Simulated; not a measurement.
# C on Ag(111): the work function

The potential energy of an electron, averaged over planes parallel to the surface, for a clean slab of Ag(111) and one with C on its upper face (PBE). Zero is each slab's Fermi level.

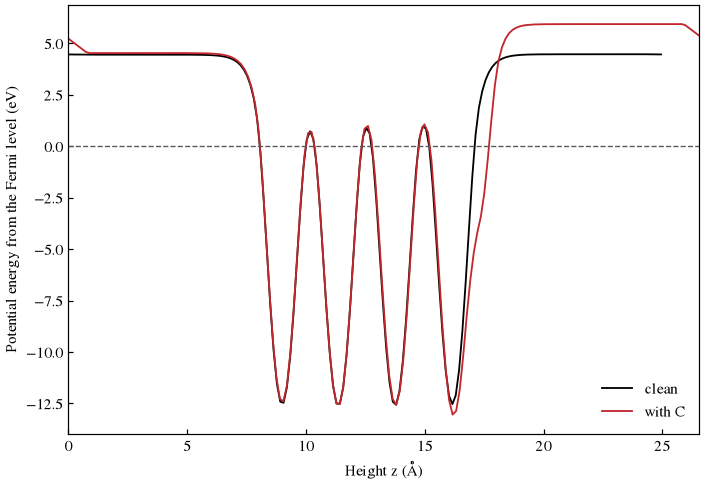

There is one C atom to 14.5 Å² of surface. C raises the work function of the covered face from 4.47 to 5.93 eV; the bare lower face of the same slab stays at 4.53 eV. A rise means that the layer carries a dipole with its negative end outwards, of 0.12 e Å for each adsorbate. The slopes at the cell's edges are the counter-step of the dipole correction.

Values given without a source come from calculations.

Wall times of the underlying runs (PBE, cutoff 420 eV), all on 4 threads of Arm Neoverse V2, shared host:

| run | formula | atoms | k-mesh | wall time |
| --- | --- | --- | --- | --- |
| relaxation of atoms | Ag | 4 | 12×12×1 | 8.9 s |
| relaxation of atoms and DOS | Ag8C | 18 | 6×6×1 | 4.4 min |
